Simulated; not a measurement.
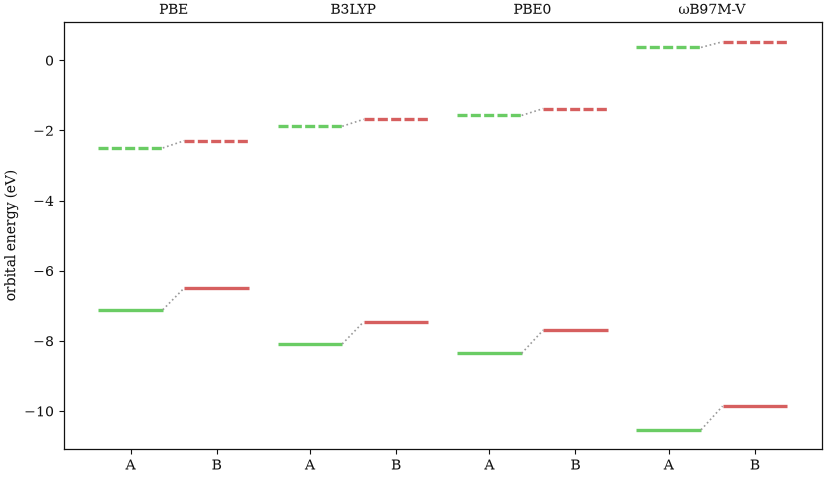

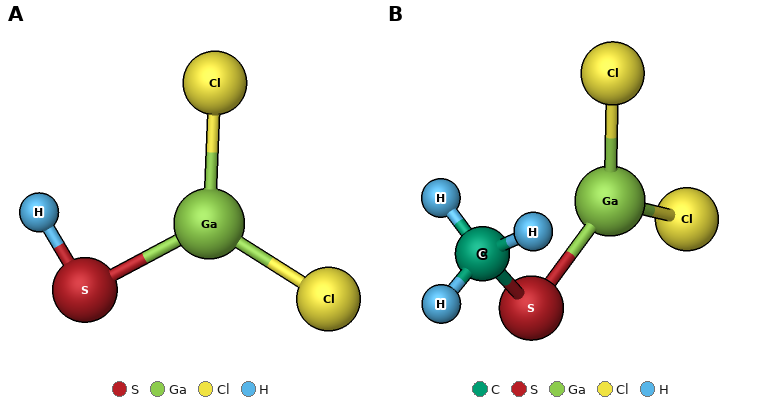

One change: A, GaHSCl₂ (SMILES [SH][Ga]([Cl])[Cl]), becomes B, CH₃Cl₂GaS (SMILES C[S][Ga]([Cl])[Cl]). H on S is replaced by CH₃. HOMO (solid) and LUMO (dashed) computed in def2-TZVPP at PBE0-D4/def2-TZVP geometries, both minima by their frequencies, gas phase. Empty levels above zero depend strongly on the basis.

Q: What does the change do to HOMO and LUMO?

A: PBE: the HOMO rises by 0.62 eV, the LUMO rises by 0.21 eV, and the separation goes from 4.61 to 4.20 eV. B3LYP: the HOMO rises by 0.64 eV, the LUMO rises by 0.20 eV, and the separation goes from 6.21 to 5.77 eV. PBE0: the HOMO rises by 0.66 eV, the LUMO rises by 0.19 eV, and the separation goes from 6.78 to 6.31 eV. ωB97M-V: the HOMO rises by 0.68 eV, the LUMO rises by 0.16 eV, and the separation goes from 10.90 to 10.39 eV.

Q: Do the functionals agree on the effect?

A: They agree on the direction for both levels; the HOMO shift lies between 0.62 and 0.68 eV and the LUMO shift between 0.16 and 0.21 eV, while the separations themselves differ by up to 6.3 eV between functionals.

Caveats: one conformer of each flexible molecule.
